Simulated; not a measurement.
Ge

Input

```
crystal:
  lattice:
    - [0.0, 2.7514537894, 2.7514537894]
    - [2.7514537894, 0.0, 2.7514537894]
    - [2.7514537894, 2.7514537894, 0.0]
  atoms:
    - { symbol: Ge, position: [0.0, 0.0, 0.0] }
    - { symbol: Ge, position: [0.25, 0.25, 0.25] }
scf:
  occupations: { method: gaussian, width: 0.02 }
output:
  forces: true
  stress: true
  eigenvalues: true
  write_density: true
  write_potential: true
  elf: true
  volumetric_format: npy
hamiltonian:
  xc: pbesol
basis:
  ecutwfc: 500
kpoints:
  mp_grid: { grid: [12, 12, 12] }
```

Launched as:

```sh
dft run input.yaml --threads 1 --pin off --max-ram 4096MiB --backend cpu --events-out ev --progress --plain --runs-dir out
```

Below, planes, directions and counts refer to the conventional cell (a = 5.50 Å, b = 5.50 Å, c = 5.50 Å, α = 90.00°, β = 90.00°, γ = 90.00°).

Space group Fd-3m; a generated structure, not necessarily the stable one; changed on purpose from its base cell (volume × 0.92); computed pressure about 8 GPa in this cell.

Theory: DFT PBEsol, scalar-relativistic, plane waves, PAW.

In a PAW calculation such maps are meaningful between the atoms, not at the nuclei.

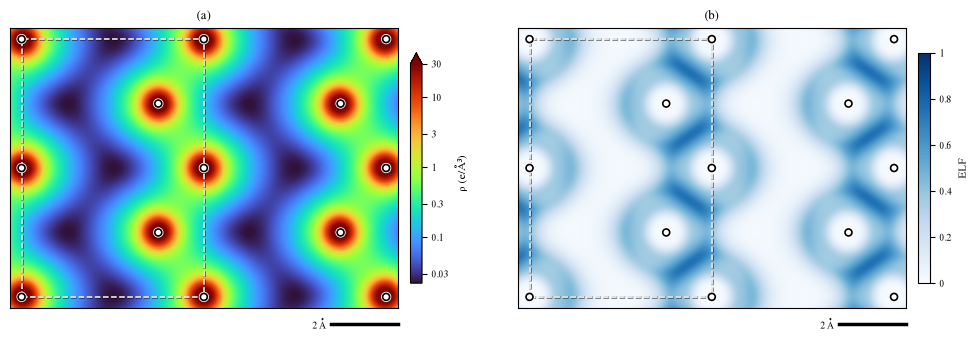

Figure 1. (a) valence electron density; (b) electron localisation function on the (011) plane of the conventional cell. Circles mark the nuclei in the plane (Ge).

### Read the bonding off the picture.

The plane passes through Ge nuclei. Ge–Ge (2.38 Å): the density is about 0.56 e/Å³ at the midpoint; the ELF peaks at about 0.75 between the atoms, as expected for a shared electron pair. Between the atoms the lowest density in this plane is 0.02 e/Å³.

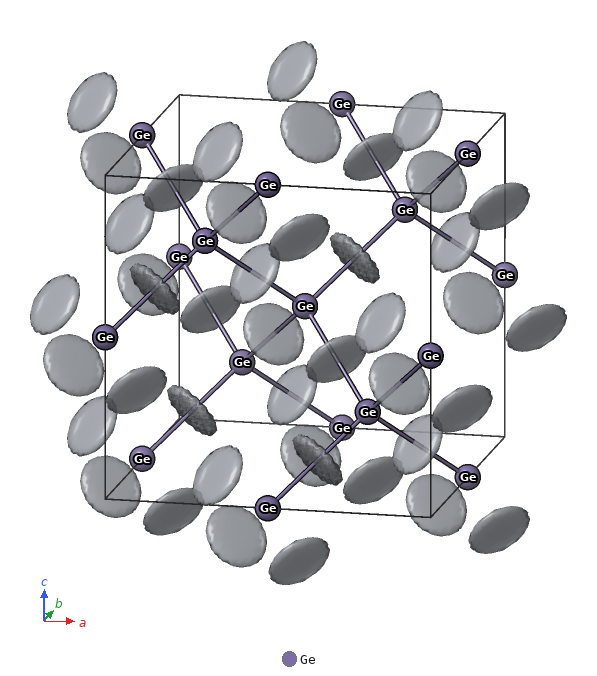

Figure 2. Isosurface of the ELF at 0.7 (grey), seen slightly off an axis. Core shells and regions of very low density are left out. Sticks mark near contacts.

### What do the ELF domains correspond to?

The ELF exceeds this value in 16 regions between bonded Ge–Ge atoms (shared pairs), counted in one cell of 8 atoms. Regions shared between cells count once.

### Metal or insulator at this level of theory?

It is gapped, with a Kohn–Sham gap of 0.35 eV on the k-point mesh, an upper bound to the gap of this method.

Timing: the PBEsol single point behind this (2 atoms in its input) took 5.5 s (wall time) on one thread of AMD EPYC 7R43 (Zen 3), with a peak memory of 0.41 GiB. The host was shared with other jobs. The program was a development build.
